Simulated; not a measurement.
# Work function of six layers of antimonene

Six layers of antimonene between vacuum on both sides (LDA, 12 × 12 k-points in the plane). The curve is the electrostatic potential energy of an electron, averaged over planes parallel to the surface; zero is the Fermi level.

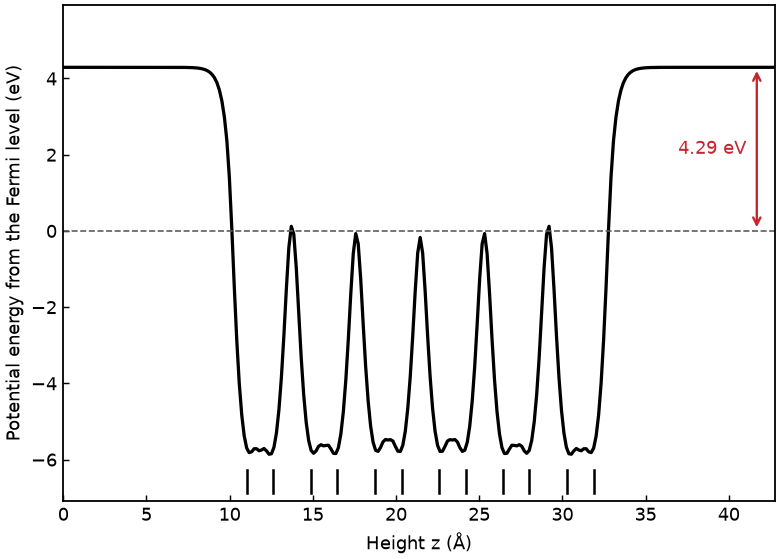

Away from the layers the potential is flat, and its height above the Fermi level is the work function: 4.29 eV on both faces. The ticks at the foot mark the 12 atomic layers, 20.9 Å from the first to the last. Near the atoms the curve depends on how their cores are smoothed; only its flat parts count here. The sheet is a model: the run doesn't tell whether it can be made.

Unless a measurement is named, the values are calculated.

Cost of the run (SCF, bands and DOS, LDA, Sb, 12 atoms, k-mesh 12×12×1, cutoff 420 eV): 5 min of wall time on 4 threads of Arm Neoverse V1, shared host.
